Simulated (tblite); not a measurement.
# C$_{7}$H$_{11}$AlO$_{2}$: geometry relaxation

- system: C$_{7}$H$_{11}$AlO$_{2}$
- method: GFN2-xTB geometry optimisation, gas phase (tblite 0.8.0)

It belongs to a series of runs on one base structure; here: H on C replaced by isopropenyl.

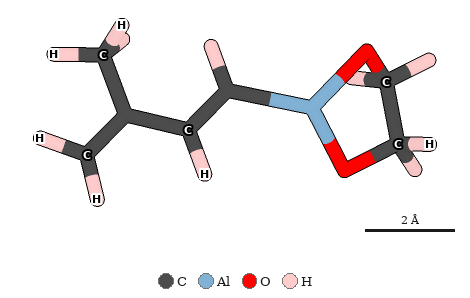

The starting structure (stick view, seen at a tilt). Sticks mark near contacts. Bond lengths as drawn: Al–C 1.97 Å, Al–O 1.86 to 1.87 Å, C–C 1.31 to 1.49 Å, C–H 1.08 to 1.13 Å and C–O 1.40 to 1.42 Å.

Key numbers:

```csv
quantity,value
outcome,converged
total energy,−811.4081 eV
hardware,"1 CPU thread, shared host"
wall time,1.2 s
peak memory,0.18 GiB
```

Input file:
```
{"job": {"kind": "relax", "xc": "GFN2-xTB", "basis": "xTB"}, "charge": 0, "multiplicity": 1}
C     -3.573100    -1.291900    -0.478200
C     -2.685100    -0.389200    -0.096900
C     -3.182500     0.983400     0.153400
C     -1.276300    -0.746900     0.085800
C     -0.401100     0.136400     0.486300
Al     1.502700    -0.279600     0.740500
O      2.601400    -1.127100    -0.496200
C      3.810000    -0.524200    -0.112700
C      3.568300     0.921700     0.148600
O      2.740700     0.999300     1.304900
H     -4.606800    -0.901100    -0.580200
H     -3.339000    -2.322200    -0.678500
H     -3.070700     1.157500     1.249100
H     -4.232200     1.103300    -0.201000
H     -2.496900     1.727500    -0.333300
H     -0.922500    -1.778600    -0.074200
H     -0.753500     1.148900     0.658800
H      4.487900    -0.640600    -1.004300
H      4.225900    -1.016200     0.803700
H      4.532500     1.405400     0.439800
H      3.061300     1.451000    -0.706700
```

The first line tells a small driver script what to run in tblite; the rest is the geometry in Å.

Launched with:
```bash
OMP_NUM_THREADS=1 python <driver script> task.json out
```

Log:
```
step      E/eV     max force
  0    -810.11146    2.521
  1    -810.52400    1.739
  2    -810.75680    1.054
  3    -810.84588    1.151
  4    -810.91340    0.676
  5    -810.94502    0.414
  6    -810.97427    0.418
  7    -811.00637    0.666
  8    -811.04055    0.561
  9    -811.06729    0.341
 10    -811.09010    0.371
 11    -811.11562    0.477
 12    -811.14190    0.521
 13    -811.16507    0.317
 14    -811.18247    0.271
 15    -811.19831    0.295
 16    -811.21463    0.312
 17    -811.22658    0.228
 18    -811.23418    0.173
 19    -811.24055    0.191
 20    -811.24750    0.238
 21    -811.25571    0.203
 22    -811.26450    0.188
 23    -811.27275    0.196
 24    -811.28028    0.194
 25    -811.28689    0.214
 26    -811.29213    0.203
 27    -811.29688    0.162
 28    -811.30142    0.137
 29    -811.30563    0.141
 30    -811.30916    0.118
 31    -811.31304    0.140
 32    -811.31612    0.108
 33    -811.31856    0.114
 34    -811.32035    0.102
 35    -811.32204    0.089
 36    -811.32383    0.098
 37    -811.32536    0.131
 38    -811.32674    0.102
 39    -811.32785    0.081
 40    -811.32905    0.066
 41    -811.33006    0.094
 42    -811.33244    0.126
 43    -811.33478    0.110
 44    -811.33695    0.103
 45    -811.33877    0.092
 46    -811.34064    0.106
 47    -811.34274    0.120
 48    -811.34516    0.125
 49    -811.34748    0.094
 50    -811.34970    0.111
 51    -811.35208    0.127
 52    -811.35481    0.180
 53    -811.35800    0.157
 54    -811.36227    0.126
 55    -811.36503    0.115
 56    -811.36692    0.108
 57    -811.36933    0.089
 58    -811.37158    0.095
 59    -811.37393    0.104
 60    -811.37599    0.127
 61    -811.37852    0.119
 62    -811.38120    0.110
 63    -811.38425    0.095
 64    -811.38662    0.125
 65    -811.38986    0.131
 66    -811.39267    0.119
 67    -811.39469    0.134
 68    -811.39592    0.102
 69    -811.39709    0.069
 70    -811.39797    0.053
 71    -811.39865    0.064
 72    -811.39938    0.053
 73    -811.39997    0.046
 74    -811.40045    0.044
 75    -811.40088    0.041
 76    -811.40128    0.045
 77    -811.40166    0.045
 78    -811.40197    0.036
 79    -811.40217    0.028
 80    -811.40231    0.030
 81    -811.40246    0.033
 82    -811.40262    0.033
 83    -811.40277    0.028
 84    -811.40292    0.035
 85    -811.40310    0.037
 86    -811.40339    0.057
 87    -811.40376    0.059
 88    -811.40414    0.037
 89    -811.40446    0.035
 90    -811.40474    0.037
 91    -811.40502    0.046
 92    -811.40533    0.041
 93    -811.40563    0.048
 94    -811.40592    0.051
 95    -811.40620    0.041
 96    -811.40643    0.034
 97    -811.40657    0.028
 98    -811.40667    0.024
 99    -811.40677    0.032
100    -811.40688    0.036
101    -811.40697    0.023
102    -811.40704    0.019
103    -811.40710    0.018
104    -811.40716    0.021
105    -811.40722    0.020
106    -811.40728    0.019
107    -811.40734    0.017
108    -811.40742    0.023
109    -811.40749    0.022
110    -811.40755    0.018
111    -811.40760    0.016
112    -811.40765    0.018
113    -811.40772    0.023
114    -811.40780    0.029
115    -811.40787    0.030
116    -811.40793    0.020
117    -811.40796    0.013
118    -811.40799    0.011
119    -811.40802    0.013
120    -811.40803    0.015
121    -811.40805    0.012
122    -811.40807    0.008
```

Trajectory as extended XYZ (Å, eV, eV/Å), 10 of the 123 frames kept, from step=0 to step=122:
```
21
Properties=species:S:1:pos:R:3:forces:R:3 step=0 energy=-810.11146
C    -3.5731   -1.2919   -0.4782   -1.2340   0.0560  -0.2430
C    -2.6851   -0.3892   -0.0969    0.2900  -0.7490  -0.3610
C    -3.1825    0.9834    0.1534    0.7670   1.1710   0.4190
C    -1.2763   -0.7469    0.0858   -1.0260  -1.2580  -0.3680
C    -0.4011    0.1364    0.4863    1.4840   1.2670   0.8730
Al    1.5027   -0.2796    0.7405    1.8160   0.9610  -1.0730
O     2.6014   -1.1271   -0.4962   -1.5310   0.4420   1.9540
C     3.8100   -0.5242   -0.1127    0.8720  -1.1030  -1.5810
C     3.5683    0.9217    0.1486    0.3760   1.5550   1.2250
O     2.7407    0.9993    1.3049   -1.5880  -1.4340  -0.9500
H    -4.6068   -0.9011   -0.5802    0.6730  -0.9730  -0.0970
H    -3.3390   -2.3222   -0.6785   -0.1680   0.0390  -0.0110
H    -3.0707    1.1575    1.2491   -0.5060   0.1430  -0.6510
H    -4.2322    1.1033   -0.2010    0.9860   0.0730   0.4630
H    -2.4969    1.7275   -0.3333   -0.8770  -0.4690   0.2030
H    -0.9225   -1.7786   -0.0742   -0.6700   0.4240  -0.1130
H    -0.7535    1.1489    0.6588    0.2630   0.0400   0.1170
H     4.4879   -0.6406   -1.0043   -0.1270  -0.0470   0.7810
H     4.2259   -1.0162    0.8037   -0.0100   0.3930  -0.7070
H     4.5325    1.4054    0.4398   -0.5050   0.0310  -0.4460
H     3.0613    1.4510   -0.7067    0.7160  -0.5640   0.5670
21
Properties=species:S:1:pos:R:3:forces:R:3 step=14 energy=-811.18247
C    -3.6267   -1.3459   -0.4983    0.0910   0.0700   0.0040
C    -2.7745   -0.4044   -0.0820   -0.0080   0.0610   0.0420
C    -3.1873    1.0120    0.1786    0.0280   0.0980   0.0300
C    -1.3588   -0.7064    0.1109   -0.1400  -0.1570  -0.1200
C    -0.4173    0.1475    0.5281   -0.2610  -0.0180   0.0720
Al    1.4843   -0.1630    0.5942   -0.0020  -0.0700   0.0590
O     2.6065   -1.1770   -0.1928   -0.0350  -0.1150   0.0960
C     3.8738   -0.5582   -0.1295   -0.0710  -0.0760  -0.0680
C     3.6497    0.9408    0.2047   -0.0040   0.0610   0.0200
O     2.5625    1.0607    1.0928    0.0620   0.0570  -0.1040
H    -4.6767   -1.1469   -0.6770    0.2480  -0.0140   0.0670
H    -3.2858   -2.3548   -0.6839   -0.1000   0.0960   0.0230
H    -3.0703    1.2526    1.2349   -0.2010  -0.0980   0.0720
H    -4.2126    1.1939   -0.1345    0.0470  -0.0150   0.0810
H    -2.5209    1.6936   -0.3465   -0.1010   0.0190  -0.2180
H    -1.0809   -1.7185   -0.1425    0.0710  -0.1440  -0.0590
H    -0.7044    1.1546    0.8042   -0.0370   0.0910   0.0330
H     4.3511   -0.6775   -1.1063    0.1290   0.1030   0.0270
H     4.4798   -1.0542    0.6388   -0.0290   0.1310  -0.0420
H     4.5231    1.4267    0.6483    0.0940  -0.1400  -0.0440
H     3.3765    1.4411   -0.7332    0.2160   0.0590   0.0310
21
Properties=species:S:1:pos:R:3:forces:R:3 step=27 energy=-811.29688
C    -3.6328   -1.3441   -0.4998   -0.0550  -0.0180   0.0030
C    -2.8016   -0.3901   -0.0819    0.0320  -0.0300   0.0070
C    -3.2495    1.0158    0.1730   -0.0280   0.0630   0.0370
C    -1.3953   -0.7167    0.1031    0.1090  -0.0090   0.0180
C    -0.4680    0.1020    0.6140    0.0710   0.0830  -0.0540
Al    1.4672   -0.1245    0.5752   -0.0170   0.1080   0.0130
O     2.6435   -1.2179   -0.0066   -0.0220   0.0770  -0.0340
C     3.8864   -0.5703   -0.1431    0.0100   0.0150   0.0410
C     3.7488    0.9612    0.1856    0.0110  -0.0490  -0.0350
O     2.5171    1.2101    0.8045    0.0470  -0.0720  -0.0620
H    -4.6785   -1.1730   -0.6692   -0.1280   0.0990  -0.0090
H    -3.2929   -2.3485   -0.6784    0.0490  -0.0610  -0.0090
H    -3.1273    1.2801    1.2204   -0.0310  -0.0750   0.1250
H    -4.2931    1.1395   -0.0942   -0.0890  -0.0100  -0.0130
H    -2.6579    1.7270   -0.3990    0.0410  -0.0410  -0.1310
H    -1.1213   -1.7155   -0.2103    0.0540  -0.0460  -0.0110
H    -0.7748    1.0972    0.9237    0.0200   0.0160   0.0480
H     4.2528   -0.7148   -1.1665   -0.0190   0.0640   0.0730
H     4.6005   -1.0134    0.5576   -0.0080  -0.0950  -0.0210
H     4.5746    1.2663    0.8411   -0.1220   0.0360  -0.0100
H     3.7931    1.5463   -0.7405    0.0760  -0.0550   0.0240
21
Properties=species:S:1:pos:R:3:forces:R:3 step=41 energy=-811.33006
C    -3.6471   -1.3563   -0.4924    0.0190  -0.0040   0.0130
C    -2.8057   -0.4129   -0.0651   -0.0460   0.0310   0.0000
C    -3.2885    0.9878    0.1869    0.0090  -0.0470   0.0040
C    -1.3843   -0.7001    0.1018   -0.0380   0.0200  -0.0250
C    -0.4762    0.1404    0.6172   -0.0320   0.0040  -0.0510
Al    1.4571   -0.0276    0.5041    0.0500   0.0350   0.0020
O     2.6281   -1.1826    0.0501    0.0110  -0.0110  -0.0480
C     3.8870   -0.5844   -0.1328   -0.0050   0.0490   0.0370
C     3.8153    0.9564    0.1900    0.0090  -0.0860  -0.0360
O     2.5274    1.3023    0.6063   -0.0600   0.0020   0.0260
H    -4.6906   -1.1418   -0.6527    0.0000  -0.0370   0.0070
H    -3.3347   -2.3684   -0.6907    0.0440   0.0380   0.0160
H    -3.1543    1.2627    1.2326   -0.0040  -0.0190  -0.0110
H    -4.3447    1.0738   -0.0622    0.0630   0.0100   0.0310
H    -2.7246    1.6918   -0.4246   -0.0200  -0.0020   0.0200
H    -1.0773   -1.6777   -0.2494    0.0260  -0.0160  -0.0010
H    -0.8073    1.1069    0.9845   -0.0290   0.0540  -0.0150
H     4.2015   -0.7182   -1.1725   -0.0120  -0.0410   0.0020
H     4.6156   -1.0729    0.5212   -0.0160  -0.0050   0.0280
H     4.5349    1.2187    0.9720   -0.0040  -0.0400   0.0240
H     4.0594    1.5189   -0.7152    0.0330   0.0620  -0.0220
21
Properties=species:S:1:pos:R:3:forces:R:3 step=54 energy=-811.36227
C    -3.6060   -1.4107   -0.4585   -0.0460  -0.0340  -0.0050
C    -2.7989   -0.4247   -0.0707   -0.0240  -0.0590   0.0630
C    -3.3238    0.9404    0.2531    0.0190   0.0330   0.0140
C    -1.3592   -0.6217    0.0327    0.0020   0.0170  -0.0490
C    -0.4992    0.3071    0.4715    0.0270   0.0500  -0.0300
Al    1.4240    0.1579    0.3146    0.0100  -0.0360   0.0300
O     2.5089   -1.0986   -0.0668    0.0640  -0.0020  -0.0140
C     3.8289   -0.6220   -0.1164    0.0610   0.0120  -0.0360
C     3.8758    0.9164    0.2202   -0.0060   0.0450   0.0210
O     2.5809    1.4020    0.4474    0.0340   0.0010   0.0390
H    -4.6672   -1.2582   -0.5520   -0.0420  -0.0210  -0.0110
H    -3.2462   -2.3981   -0.6881    0.0630  -0.0150  -0.0080
H    -3.1459    1.1627    1.3043   -0.0410   0.0470   0.0130
H    -4.3889    1.0202    0.0552    0.0050  -0.0560  -0.0090
H    -2.7944    1.6772   -0.3481   -0.0740   0.0940   0.0000
H    -0.9860   -1.5861   -0.2916   -0.0420   0.0020  -0.0050
H    -0.8787    1.2666    0.8080    0.0120   0.0100  -0.0120
H     4.2326   -0.7957   -1.1195   -0.0130   0.0220   0.0000
H     4.4367   -1.1807    0.6033   -0.0140   0.0300   0.0130
H     4.4796    1.0816    1.1205   -0.0070  -0.0210  -0.0530
H     4.3180    1.4814   -0.6102    0.0130  -0.1190   0.0390
21
Properties=species:S:1:pos:R:3:forces:R:3 step=68 energy=-811.39592
C    -3.5273   -1.4637   -0.3976    0.0410  -0.0080   0.0500
C    -2.7996   -0.4002   -0.0519    0.0370   0.0300  -0.0320
C    -3.4372    0.8971    0.3508   -0.0100   0.0070  -0.0090
C    -1.3416   -0.4771   -0.0805    0.0180   0.0340   0.0450
C    -0.4972    0.5253    0.2083   -0.0770  -0.0300  -0.0590
Al    1.4379    0.3379    0.0909   -0.0220   0.0160   0.0680
O     2.4390   -1.0014   -0.2457    0.0590  -0.0560   0.0040
C     3.7957   -0.6768   -0.0945    0.0190   0.0080  -0.0020
C     3.9533    0.8407    0.2889    0.0420  -0.0010   0.0180
O     2.6982    1.4544    0.3941   -0.0650  -0.0470  -0.0200
H    -4.6041   -1.4552   -0.4055    0.0070   0.0590   0.0190
H    -3.0623   -2.3937   -0.6745    0.0210  -0.0360  -0.0350
H    -3.2399    1.1117    1.4016    0.0250  -0.0280  -0.0270
H    -4.5131    0.8540    0.2053   -0.0070  -0.0040   0.0040
H    -3.0365    1.7187   -0.2418   -0.0410  -0.0150  -0.0070
H    -0.9431   -1.4442   -0.3659    0.0140   0.0220  -0.0050
H    -0.9081    1.4894    0.4919    0.0490   0.0210   0.0180
H     4.3239   -0.8800   -1.0325   -0.0390   0.0060  -0.0010
H     4.2342   -1.3006    0.6927   -0.0550   0.0010  -0.0190
H     4.4730    0.9254    1.2487    0.0010   0.0000   0.0120
H     4.5456    1.3554   -0.4740   -0.0160   0.0210  -0.0240
21
Properties=species:S:1:pos:R:3:forces:R:3 step=81 energy=-811.40246
C    -3.5190   -1.4604   -0.3960    0.0070  -0.0060   0.0020
C    -2.7955   -0.3905   -0.0624   -0.0060  -0.0030  -0.0040
C    -3.4466    0.8997    0.3398    0.0050  -0.0130  -0.0060
C    -1.3395   -0.4638   -0.0814   -0.0060   0.0000   0.0030
C    -0.4918    0.5331    0.2086   -0.0110  -0.0030   0.0010
Al    1.4353    0.2932    0.1278    0.0210   0.0120   0.0050
O     2.4521   -1.0311   -0.2324    0.0020   0.0230   0.0170
C     3.8050   -0.6792   -0.0949   -0.0140  -0.0130   0.0030
C     3.9441    0.8405    0.2899   -0.0130  -0.0300  -0.0040
O     2.6780    1.4202    0.4406    0.0130   0.0040   0.0040
H    -4.5960   -1.4426   -0.3972    0.0070   0.0030   0.0020
H    -3.0573   -2.3915   -0.6783    0.0040   0.0010  -0.0040
H    -3.2329    1.1194    1.3854    0.0150   0.0060  -0.0050
H    -4.5243    0.8372    0.2121    0.0070   0.0050   0.0120
H    -3.0705    1.7235   -0.2641   -0.0100   0.0030  -0.0120
H    -0.9374   -1.4302   -0.3638    0.0000  -0.0030  -0.0060
H    -0.8783    1.5063    0.4928   -0.0190   0.0060   0.0060
H     4.3214   -0.8724   -1.0398    0.0040   0.0010  -0.0220
H     4.2559   -1.3011    0.6853   -0.0020   0.0060  -0.0010
H     4.4957    0.9330    1.2309    0.0050   0.0070   0.0060
H     4.4929    1.3736   -0.4937   -0.0120  -0.0070   0.0030
21
Properties=species:S:1:pos:R:3:forces:R:3 step=95 energy=-811.40620
C    -3.4993   -1.4699   -0.3993   -0.0110  -0.0070  -0.0020
C    -2.7877   -0.3890   -0.0764    0.0070  -0.0200   0.0300
C    -3.4501    0.8925    0.3336    0.0030   0.0110  -0.0030
C    -1.3310   -0.4414   -0.0982    0.0070  -0.0040  -0.0090
C    -0.5001    0.5654    0.2072    0.0090   0.0050   0.0150
Al    1.4320    0.3291    0.1603   -0.0200   0.0120  -0.0050
O     2.4223   -1.0183   -0.1861   -0.0090  -0.0180  -0.0080
C     3.7831   -0.6886   -0.0939   -0.0010   0.0020  -0.0120
C     3.9539    0.8251    0.2975    0.0180   0.0340   0.0150
O     2.7006    1.4319    0.4582    0.0080  -0.0020  -0.0030
H    -4.5762   -1.4689   -0.3832    0.0020   0.0130  -0.0060
H    -3.0309   -2.3952   -0.6891    0.0250   0.0040  -0.0020
H    -3.1663    1.1553    1.3524    0.0030   0.0020  -0.0120
H    -4.5315    0.7947    0.2900    0.0020   0.0030  -0.0050
H    -3.1457    1.7053   -0.3248   -0.0120  -0.0050   0.0050
H    -0.9143   -1.3988   -0.3901    0.0040   0.0000   0.0030
H    -0.9092    1.5279    0.4994    0.0190  -0.0050  -0.0030
H     4.2620   -0.8764   -1.0613   -0.0070  -0.0050   0.0280
H     4.2545   -1.3234    0.6641   -0.0100   0.0090  -0.0190
H     4.5151    0.9086    1.2341   -0.0180  -0.0230   0.0130
H     4.5099    1.3512   -0.4855   -0.0190  -0.0050  -0.0200
21
Properties=species:S:1:pos:R:3:forces:R:3 step=108 energy=-811.40742
C    -3.4741   -1.4786   -0.3951    0.0030   0.0000   0.0060
C    -2.7752   -0.3900   -0.0709   -0.0020   0.0080  -0.0090
C    -3.4510    0.8834    0.3429   -0.0020  -0.0050   0.0030
C    -1.3188   -0.4213   -0.1055    0.0010   0.0000   0.0140
C    -0.5012    0.6011    0.1836   -0.0090  -0.0070   0.0100
Al    1.4263    0.3637    0.1374    0.0170  -0.0040  -0.0020
O     2.3932   -0.9986   -0.2167   -0.0020   0.0050   0.0030
C     3.7577   -0.6961   -0.0940   -0.0080   0.0080   0.0020
C     3.9521    0.8137    0.3063    0.0010  -0.0210  -0.0090
O     2.7087    1.4417    0.4619    0.0050  -0.0080  -0.0040
H    -4.5505   -1.4886   -0.3735   -0.0100  -0.0100  -0.0080
H    -2.9924   -2.3951   -0.6910    0.0040   0.0000  -0.0010
H    -3.1445    1.1620    1.3504   -0.0040   0.0080  -0.0020
H    -4.5313    0.7653    0.3286    0.0050   0.0030  -0.0030
H    -3.1795    1.6943   -0.3319   -0.0070  -0.0020   0.0020
H    -0.8898   -1.3751   -0.3904    0.0080   0.0000  -0.0010
H    -0.9183    1.5610    0.4687   -0.0020   0.0130   0.0030
H     4.2534   -0.8936   -1.0496    0.0090   0.0010  -0.0040
H     4.1991   -1.3413    0.6725   -0.0040   0.0000  -0.0060
H     4.5068    0.8769    1.2479   -0.0010   0.0080   0.0070
H     4.5202    1.3322   -0.4727   -0.0010   0.0030   0.0000
21
Properties=species:S:1:pos:R:3:forces:R:3 step=122 energy=-811.40807
C    -3.4609   -1.4807   -0.3994    0.0010   0.0020   0.0010
C    -2.7724   -0.3880   -0.0663   -0.0040  -0.0030   0.0040
C    -3.4591    0.8826    0.3380   -0.0010   0.0050  -0.0030
C    -1.3155   -0.4124   -0.0881   -0.0020  -0.0010  -0.0060
C    -0.5019    0.6112    0.2075   -0.0020   0.0050   0.0050
Al    1.4254    0.3697    0.1428   -0.0070   0.0030   0.0000
O     2.3844   -0.9969   -0.2158    0.0030  -0.0020   0.0010
C     3.7508   -0.6999   -0.1010    0.0030   0.0000   0.0000
C     3.9535    0.8069    0.3037    0.0050   0.0020   0.0000
O     2.7139    1.4438    0.4519    0.0040   0.0020   0.0060
H    -4.5378   -1.5000   -0.3928    0.0070   0.0000  -0.0010
H    -2.9679   -2.3927   -0.6912   -0.0030   0.0000   0.0010
H    -3.1417    1.1860    1.3347   -0.0030  -0.0060   0.0010
H    -4.5379    0.7505    0.3419    0.0040  -0.0010  -0.0050
H    -3.2093    1.6847   -0.3558   -0.0010  -0.0010   0.0010
H    -0.8793   -1.3626   -0.3751    0.0000  -0.0050   0.0040
H    -0.9209    1.5702    0.4940    0.0010   0.0040  -0.0010
H     4.2415   -0.8951   -1.0600   -0.0070  -0.0010  -0.0010
H     4.1948   -1.3499    0.6599   -0.0040  -0.0010  -0.0020
H     4.5009    0.8660    1.2501    0.0020  -0.0020  -0.0050
H     4.5305    1.3235   -0.4701    0.0030   0.0020   0.0010
```

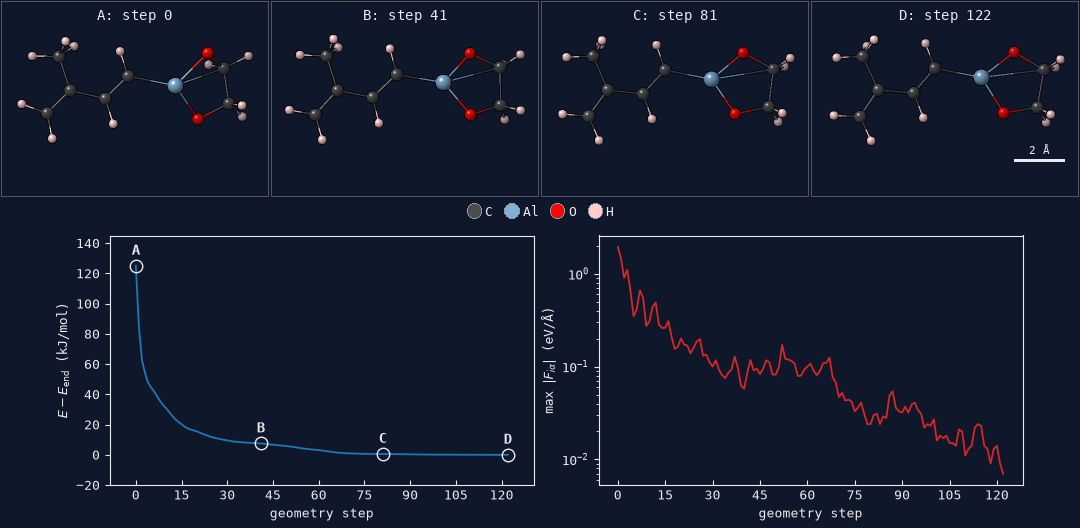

Frames of the relaxation (ball-and-stick view, seen at a tilt) above the curves, on which the letters mark them (steps are counted from 0).

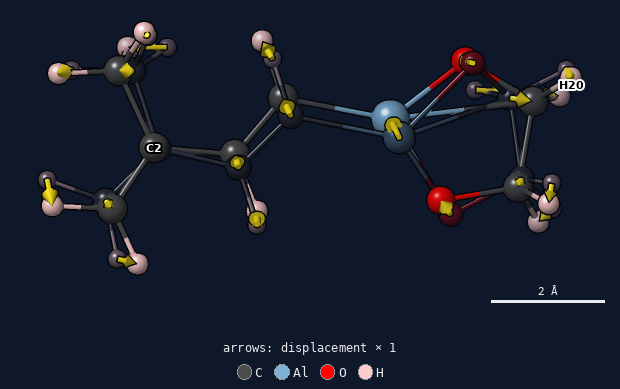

Start (faint) and end (solid) with the displacements as yellow arrows, at true length (ball-and-stick view, seen at a tilt). The two geometries are laid on each other by the best rigid fit. H21 moves most after the best rigid fit: 1.50 Å. Largest moves by element: H 1.50 Å, O 0.95 Å, Al 0.88 Å, C 0.56 Å. Distances before and after: Al6–O10 1.867 → 1.706 Å, Al6–O7 1.859 → 1.708 Å, Al6–C9 2.462 → 2.571 Å, C8–C9 1.489 → 1.573 Å. Among the angles that change: Al6–C9–H21 92.0° → 123.7°, C5–Al6–C9 132.7° → 162.2°, Al6–C9–H20 150.8° → 123.7°. The energy falls by 125.1 kJ/mol in 122 geometry steps. Largest force component: 2 eV/Å at the start, 0.007 eV/Å at the end. (Atoms are counted from 1 in the order of the input.)

Hardware used: one thread of Arm Neoverse V1. The machine was shared with other jobs.
